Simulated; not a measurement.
# Pt(111) / 2 × (2 Ir(111), 2 Pt(111)) / Pt(111): do interface resistances add?, part 2 of 2

Aim: resistance against the number of bilayers, first Pt(111) / 2 × (2 Ir(111), 2 Pt(111)) / Pt(111).

unnamed code; plane-wave DFT, PBE, PAW files; ballistic transport by layer matching (Landauer), zero bias.

So far. Step 2 (With 2 films): The lead's potential steps by 2.6 meV from period to period, small in itself. The program estimates the junction's conductance to 5.3 % from the k-mesh, 0.6 % from the leads' distance from neutral and 2.5 % from their steps. Step 3 (With 3 films, bilayers 3): The conductance of the junction is 9.4e14 S/m², 5.2 % under the 9.9e14 S/m² of the last finished run, within the error estimates, leads' steps apart, of 5.3 and 4.8 %.

## Step 4: With 4 films, bilayers 4

The stack now holds 4 films; the k-mesh follows the cell, and the energies span -0.27 to 0.27 eV.

System of this step: Pt(111) / 4 × (2 Ir(111), 2 Pt(111)) / Pt(111). The cell holds 22 atoms: 14 Pt and 8 Ir. Its edges and angles: a = 2.773 Å, b = 2.773 Å, c = 48.722 Å, α = 91.6°, β = 88.4°, γ = 120.0°. It derives from Pt and Ir. Regions: lead, 8 atoms (8 Pt); films, 14 atoms (8 Ir and 6 Pt). The structure is stacked along c, and the current runs across the ab planes.

The input, input.yaml:

```yaml
crystal:
  lattice:
    - [2.7731313745, 0.0, 0.0]
    - [-1.3865656872, 2.4016022183, 0.0]
    - [1.3865656872, -0.8005340728, 48.6956037929]
  atoms:
    - { symbol: Pt, position: [0.9922503193, 0.0077496807, 0.0232490421] }
    - { symbol: Pt, position: [0.3100842912, 0.6899157088, 0.0697471263] }
    - { symbol: Pt, position: [0.6279182632, 0.3720817368, 0.1162452105] }
    - { symbol: Pt, position: [0.9457522351, 0.0542477649, 0.1627432947] }
    - { symbol: Ir, position: [0.2640644956, 0.7359355044, 0.2078065131] }
    - { symbol: Ir, position: [0.5828550447, 0.4171449553, 0.2514348658] }
    - { symbol: Pt, position: [0.9011673053, 0.0988326947, 0.2964980842] }
    - { symbol: Pt, position: [0.2190012772, 0.7809987228, 0.3429961684] }
    - { symbol: Ir, position: [0.5373135377, 0.4626864623, 0.3880593868] }
    - { symbol: Ir, position: [0.8561040868, 0.1438959132, 0.4316877395] }
    - { symbol: Pt, position: [0.1744163474, 0.8255836526, 0.4767509579] }
    - { symbol: Pt, position: [0.4922503193, 0.5077496807, 0.5232490421] }
    - { symbol: Ir, position: [0.8105625798, 0.1894374202, 0.5683122605] }
    - { symbol: Ir, position: [0.1293531289, 0.8706468711, 0.6119406132] }
    - { symbol: Pt, position: [0.4476653895, 0.5523346105, 0.6570038316] }
    - { symbol: Pt, position: [0.7654993614, 0.2345006386, 0.7035019158] }
    - { symbol: Ir, position: [0.0838116219, 0.9161883781, 0.7485651342] }
    - { symbol: Ir, position: [0.402602171, 0.597397829, 0.7921934869] }
    - { symbol: Pt, position: [0.7209144316, 0.2790855684, 0.8372567053] }
    - { symbol: Pt, position: [0.0387484035, 0.9612515965, 0.8837547895] }
    - { symbol: Pt, position: [0.3565823754, 0.6434176246, 0.9302528737] }
    - { symbol: Pt, position: [0.6744163474, 0.3255836526, 0.9767509579] }
kpoints:
  mp_grid: { grid: [15, 15, 1] }
hamiltonian:
  xc: pbe
scf:
  occupations: { method: fermi_dirac, width: 0.1 }
output:
  transmission:
    leads: [[0, 1]]
    kmesh: [30, 30]
    e_range: [-0.27, 0.27]
    de: 0.036
  write_potential: true
  write_density: true
  volumetric_format: npy
```

On the command line:

```sh
dft run input.yaml --threads 4 --pin off --max-ram 8192MiB --backend cpu --events-out ev --progress --plain --runs-dir out
```

Numbers of over 12 decimals in the logs are rounded to 6 here.

Log:

```text
[...]
Crystal: 22 atoms, lattice volume = 324.311 Å³
Basis set: ecut = 420 eV, 6397 PW (Γ)
Bands: 233, of which v1, the nominal top of the filled ones, is band 194 counted from 1 (193 counted from 0)
Symmetry: 4 space group operations
k-points: 64 of 225
[...]
--- Transmission ---
  basis      : 61 plane waves across, 91 finite elements along
  points     : 241, standing for a mesh of 30 x 30
[...]
filled         : 12.6 meV over the level at which it is neutral
    channels       : 1.678889e0 a spin
[...]
slowest decay  : 0.0182 /Å at (0.3667, 0.2667)
  junction   : crystal 0 to crystal 0, 0.70 to 47.13 Å
    transmission   : 8.225263e-1 a spin
[...]
resistance     : 5.8156e-4 Ω µm² beyond half of each lead's own
[key lines of the parts left out:]
SCF converged after 9 iterations
Free energy (F): -270804.325344 eV
Fermi energy:    24.299455 eV
```

The job ended after 7.1 min (4 threads of Arm Neoverse V2, shared host; peak memory 3.7 GiB; 23 min of CPU time).

This step gave:

| Quantity | Value |
| --- | --- |
| free energy | -270804.3253 eV |
| energy at zero smearing | -270803.8401 eV |
| Fermi energy | 24.30 eV |
| step of the lead's potential | 2.6 meV |
| lead conductance per cell | 1.735 G₀ |
| conductance of the junction | 9.29e14 S/m² |
| junction conductance per cell | 0.7981 G₀ |
| estimated errors of the junction's conductance | 0.4, 1, 6.3, 4.8, 0.3 % (energy step, band edges, k-mesh, leads' steps, distance from neutral) |
| area resistance that the stack adds (contact term taken off, spin by spin) | 0.5816 fΩ m² |

Per spin. The transmission, zone mean by energy, zero at the Fermi level:

| energy (eV) | transmission, zone mean |
| --- | --- |
| -0.270 | 0.836 |
| -0.234 | 0.903 |
| -0.198 | 0.937 |
| -0.162 | 0.938 |
| -0.126 | 0.921 |
| -0.090 | 0.852 |
| -0.054 | 0.770 |
| -0.018 | 0.791 |
| 0.018 | 0.823 |
| 0.054 | 0.767 |
| 0.090 | 0.741 |
| 0.126 | 0.717 |
| 0.162 | 0.710 |
| 0.198 | 0.727 |
| 0.234 | 0.627 |
| 0.270 | 0.650 |

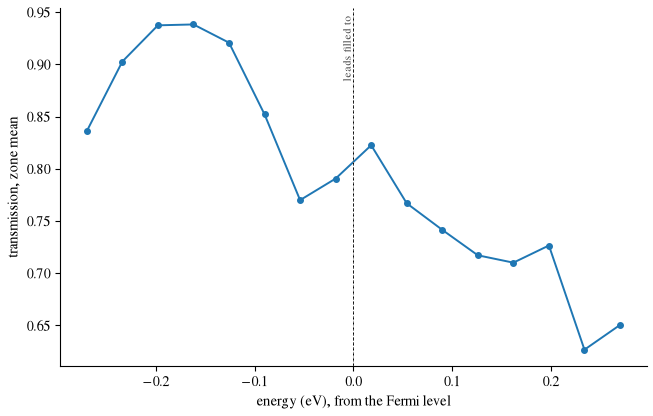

Transmission, zone mean, plotted against energy.

The conductance of the junction is 9.3e14 S/m², 0.99 % under the 9.4e14 S/m² of the last finished run, within the error estimates, leads' steps apart, of 4.8 and 6.3 %.

## Step 5: With 5 films, bilayers 5

The stack now holds 5 films; the k-mesh follows the cell, and the energies span -0.27 to 0.27 eV.

System of this step: Pt(111) / 5 × (2 Ir(111), 2 Pt(111)) / Pt(111). The cell holds 26 atoms: 16 Pt and 10 Ir. Cell: a = 2.773 Å, b = 2.773 Å, c = 57.495 Å, α = 88.6°, β = 91.4°, γ = 120.0°. It derives from Pt and Ir. Regions: lead, 8 atoms (8 Pt); films, 18 atoms (10 Ir and 8 Pt). The structure is stacked along c, and the current runs across the ab planes.

The input, input.yaml:

```yaml
crystal:
  lattice:
    - [2.7731313745, 0.0, 0.0]
    - [-1.3865656872, 2.4016022183, 0.0]
    - [-1.3865656872, 0.8005340728, 57.4731263125]
  atoms:
    - { symbol: Pt, position: [0.0065661189, 0.9934338811, 0.0196983567] }
    - { symbol: Pt, position: [0.35303169, 0.64696831, 0.0590950701] }
    - { symbol: Pt, position: [0.6994972612, 0.3005027388, 0.0984917835] }
    - { symbol: Pt, position: [0.0459628323, 0.9540371677, 0.1378884969] }
    - { symbol: Ir, position: [0.392023161, 0.607976839, 0.1760694829] }
    - { symbol: Ir, position: [0.7376782471, 0.2623217529, 0.2130347414] }
    - { symbol: Pt, position: [0.0837385758, 0.9162614242, 0.2512157274] }
    - { symbol: Pt, position: [0.4302041469, 0.5697958531, 0.2906124408] }
    - { symbol: Ir, position: [0.7762644756, 0.2237355244, 0.3287934268] }
    - { symbol: Ir, position: [0.1219195618, 0.8780804382, 0.3657586854] }
    - { symbol: Pt, position: [0.4679798904, 0.5320201096, 0.4039396713] }
    - { symbol: Pt, position: [0.8144454616, 0.1855545384, 0.4433363847] }
    - { symbol: Ir, position: [0.1605057902, 0.8394942098, 0.4815173707] }
    - { symbol: Ir, position: [0.5061608764, 0.4938391236, 0.5184826293] }
    - { symbol: Pt, position: [0.8522212051, 0.1477787949, 0.5566636153] }
    - { symbol: Pt, position: [0.1986867762, 0.8013132238, 0.5960603287] }
    - { symbol: Ir, position: [0.5447471049, 0.4552528951, 0.6342413146] }
    - { symbol: Ir, position: [0.8904021911, 0.1095978089, 0.6712065732] }
    - { symbol: Pt, position: [0.2364625197, 0.7635374803, 0.7093875592] }
    - { symbol: Pt, position: [0.5829280909, 0.4170719091, 0.7487842726] }
    - { symbol: Ir, position: [0.9289884195, 0.0710115805, 0.7869652586] }
    - { symbol: Ir, position: [0.2746435057, 0.7253564943, 0.8239305171] }
    - { symbol: Pt, position: [0.6207038344, 0.3792961656, 0.8621115031] }
    - { symbol: Pt, position: [0.9671694055, 0.0328305945, 0.9015082165] }
    - { symbol: Pt, position: [0.3136349766, 0.6863650234, 0.9409049299] }
    - { symbol: Pt, position: [0.6601005478, 0.3398994522, 0.9803016433] }
kpoints:
  mp_grid: { grid: [15, 15, 1] }
hamiltonian:
  xc: pbe
scf:
  occupations: { method: fermi_dirac, width: 0.1 }
output:
  transmission:
    leads: [[0, 1]]
    kmesh: [30, 30]
    e_range: [-0.27, 0.27]
    de: 0.036
  write_potential: true
  write_density: true
  volumetric_format: npy
```

Log:

```text
[...]
Crystal: 26 atoms, lattice volume = 382.769 Å³
Basis set: ecut = 420 eV, 7519 PW (Γ)
Bands: 275, of which v1, the nominal top of the filled ones, is band 229 counted from 1 (228 counted from 0)
Symmetry: 4 space group operations
k-points: 64 of 225
[...]
--- Transmission ---
  basis      : 61 plane waves across, 104 finite elements along
  points     : 241, standing for a mesh of 30 x 30
[...]
filled         : 12.7 meV over the level at which it is neutral
    channels       : 1.678889e0 a spin
[...]
slowest decay  : 0.0185 /Å at (0.3667, 0.3667)
  junction   : crystal 0 to crystal 0, 0.70 to 55.91 Å
    transmission   : 7.900677e-1 a spin
[...]
resistance     : 6.0482e-4 Ω µm² beyond half of each lead's own
[key lines of the parts left out:]
SCF converged after 10 iterations
Free energy (F): -319720.858854 eV
Fermi energy:    24.351133 eV
```

The job ended after 11 min (4 threads; peak memory 5 GiB).

Numbers from this step:

```yaml
free_energy: -319720.8589 eV
energy_at_zero_smearing: -319720.2888 eV
fermi_energy: 24.35 eV
conductance_of_the_junction: 9.09e14 S/m²
junction_conductance_per_cell: 0.7812 G₀
estimated_errors_of_the_junction_s_conductance: 0.2, 1.3, 6.4, 3.6, 0.1 % (energy step, band edges, k-mesh, leads' steps, distance from neutral)
area_resistance_that_the_stack_adds_contact_term_taken_off_spin_by_spin: 0.6048 fΩ m²
```

Per spin. Table of transmission, zone mean by energy, zero at the Fermi level:

| energy (eV) | transmission, zone mean |
| --- | --- |
| -0.270 | 0.816 |
| -0.234 | 0.891 |
| -0.198 | 0.922 |
| -0.162 | 0.936 |
| -0.126 | 0.900 |
| -0.090 | 0.833 |
| -0.054 | 0.760 |
| -0.018 | 0.766 |
| 0.018 | 0.790 |
| 0.054 | 0.788 |
| 0.090 | 0.778 |
| 0.126 | 0.711 |
| 0.162 | 0.666 |
| 0.198 | 0.663 |
| 0.234 | 0.677 |
| 0.270 | 0.631 |

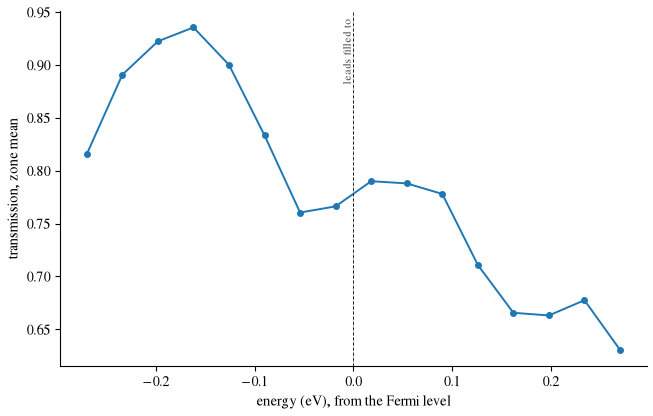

Transmission, zone mean against energy.

The conductance of the junction is 9.1e14 S/m², 2.1 % under the 9.3e14 S/m² of the last finished run, within the error estimates, leads' steps apart, of 6.3 and 6.4 %.

## Step 6: All levels side by side

Times are for 4 threads of Arm Neoverse V2, shared host. The series side by side:

| no. | bilayers | area resistance that the stack adds (contact term taken off, spin by spin) (fΩ m²) | conductance of the junction (S/m²) | time | memory (GiB) |
| --- | --- | --- | --- | --- | --- |
| 1 | 2 | 0.5156 | 9.89e14 | 7.3 min | 1.7 |
| 2 | 3 | 0.5706 | 9.38e14 | 2.4 min | 1.7 |
| 3 | 4 | 0.5816 | 9.29e14 | 7.1 min | 3.7 |
| 4 | 5 | 0.6048 | 9.09e14 | 11 min | 5.0 |

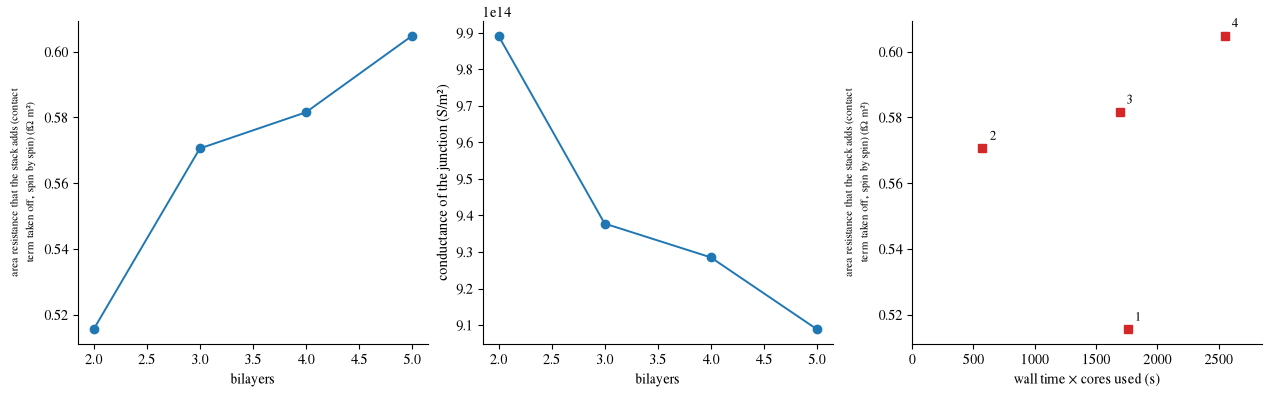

The series as plots; the last panel sets the first result against cost, with the runs numbered as in the table.

## Step 7: With 3 films

This step: plane-wave DFT, PBE, PAW files; ballistic transport by layer matching (Landauer), zero bias; changed: output.transmission.bias = [0.5], scf.max_iter = 80.

System of this step: Pt(111) / 3 × (2 Ir(111), 2 Pt(111)) / Pt(111). The cell holds 18 atoms: 12 Pt and 6 Ir. Cell: a = 2.773 Å, b = 2.773 Å, c = 39.918 Å, α = 90.0°, β = 90.0°, γ = 120.0°. It derives from Pt and Ir. Regions: lead, 8 atoms (8 Pt); films, 10 atoms (6 Ir and 4 Pt). The structure is stacked along c, and the current runs across the ab planes.

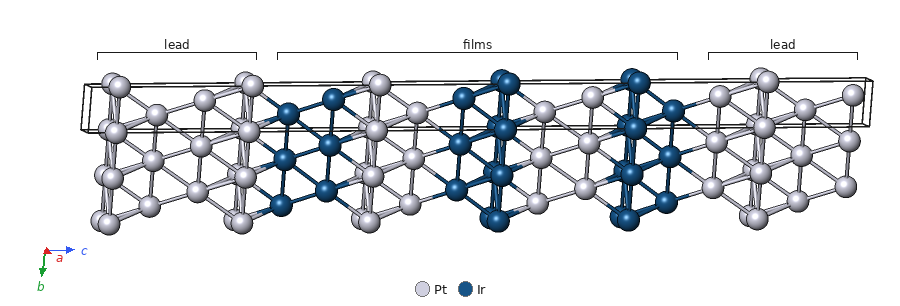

The cell of this step (platinum light grey, iridium blue). 1×3×1 cells are drawn. Some periodic images of atoms are drawn too.

The input, input.yaml:

```yaml
crystal:
  lattice:
    - [2.7731313745, 0.0, 0.0]
    - [-1.3865656872, 2.4016022183, 0.0]
    - [0.0, 0.0, 39.9180812732]
  atoms:
    - { symbol: Pt, position: [0.0, 0.0, 0.0283612365] }
    - { symbol: Pt, position: [0.3333333333, 0.6666666667, 0.0850837094] }
    - { symbol: Pt, position: [0.6666666667, 0.3333333333, 0.1418061824] }
    - { symbol: Pt, position: [0.0, 0.0, 0.1985286554] }
    - { symbol: Ir, position: [0.3333333333, 0.6666666667, 0.2535007522] }
    - { symbol: Ir, position: [0.6666666667, 0.3333333333, 0.306722473] }
    - { symbol: Pt, position: [0.0, 0.0, 0.3616945698] }
    - { symbol: Pt, position: [0.3333333333, 0.6666666667, 0.4184170428] }
    - { symbol: Ir, position: [0.6666666667, 0.3333333333, 0.4733891396] }
    - { symbol: Ir, position: [0.0, 0.0, 0.5266108604] }
    - { symbol: Pt, position: [0.3333333333, 0.6666666667, 0.5815829572] }
    - { symbol: Pt, position: [0.6666666667, 0.3333333333, 0.6383054302] }
    - { symbol: Ir, position: [0.0, 0.0, 0.693277527] }
    - { symbol: Ir, position: [0.3333333333, 0.6666666667, 0.7464992478] }
    - { symbol: Pt, position: [0.6666666667, 0.3333333333, 0.8014713446] }
    - { symbol: Pt, position: [0.0, 0.0, 0.8581938176] }
    - { symbol: Pt, position: [0.3333333333, 0.6666666667, 0.9149162906] }
    - { symbol: Pt, position: [0.6666666667, 0.3333333333, 0.9716387635] }
kpoints:
  mp_grid: { grid: [15, 15, 1] }
hamiltonian:
  xc: pbe
scf:
  occupations: { method: fermi_dirac, width: 0.1 }
  max_iter: 80
output:
  transmission:
    leads: [[0, 1]]
    kmesh: [30, 30]
    e_range: [-0.27, 0.27]
    de: 0.036
    bias: [0.5]
  write_potential: true
  write_density: true
  volumetric_format: npy
```

Log:

```text
Error: YAML parse error: error: line 38 column 5: unknown field `bias`, expected one of leads, temperature, e_range, de, kmesh, mesh_tolerance, kpoints, reduced_basis
  --> <input>:38:5
   |
36 |     e_range: [-0.27, 0.27]
37 |     de: 0.036
38 |     bias: [0.5]
   |     ^ unknown field `bias`, expected one of leads, temperature, e_range, de, kmesh, mesh_tolerance, kpoints, reduced_basis
39 |   write_potential: true
40 |   write_density: true
   |
```

It took 0.02 s on 4 threads; peak memory 0.022 GiB.

The program refused the input before any cycle.

The program's message: “Error: YAML parse error: error: line 38 column 5: unknown field `bias`, expected one of leads, temperature, e_range, de, kmesh, mesh_tolerance, kpoints, reduced_basis”

The change that led to it: output.transmission.bias = [0.5].

## Step 8: Outcome

```json
{
 "area resistance, 2 films": "0.516 fΩ m²",
 "area resistance, 3 films": "0.571 fΩ m²",
 "area resistance, 4 films": "0.582 fΩ m²",
 "area resistance, 5 films": "0.605 fΩ m²"
}
```

The stack adds 0.52 fΩ m² with 2 films and 0.60 fΩ m² with 5. From 3 films on no step exceeds the two runs' error estimates together, so further interfaces add little that these runs resolve. Atoms sit on ideal sites and aren't relaxed. Spin-orbit coupling is left out, which matters for Ir and Pt. Ir(111) is stretched by 2.1 % in plane to fit Pt(111), at its own atomic volume.

[Logs are printed without paths, hosts, clocks, repeated set-up lines and the standing remarks that a program may print on its own settings, such as how far it seeks lower states.]

[Hosts, paths, dates, database ids (printed as entryN), source tags and the programs' standing remarks are cut or masked in the printed files.]
